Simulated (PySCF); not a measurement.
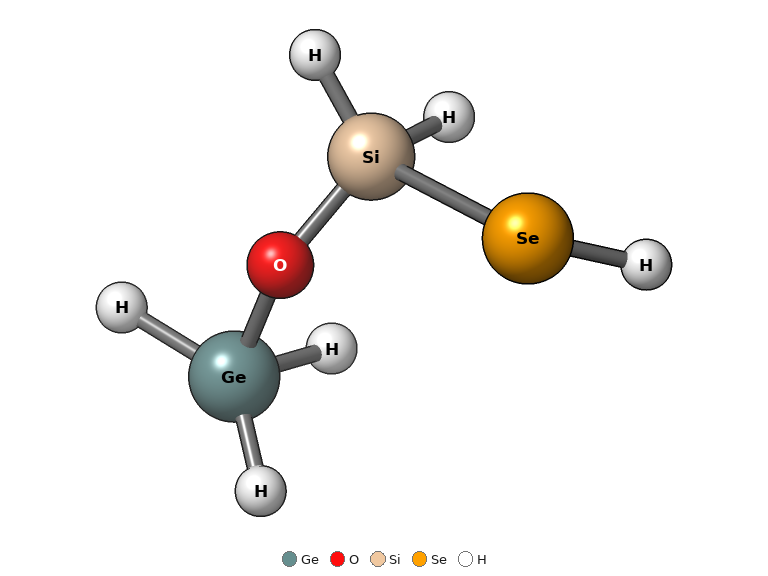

Geometry: a frame of a GFN2-xTB molecular-dynamics simulation, not a minimum. Method: PBE0/pcSseg-1, gas phase (PySCF 2.14.0).

### What is the dipole moment?

2.84 D.

### Give the LUMO energy (Kohn–Sham orbital) at this level.

−1.78 eV.

### Give the HOMO energy (Kohn–Sham orbital) at this level.

−6.49 eV.

Run time: the PBE0/pcSseg-1 NMR shielding run behind this (10 atoms in its input) took 48 s on one thread (processor not recorded).
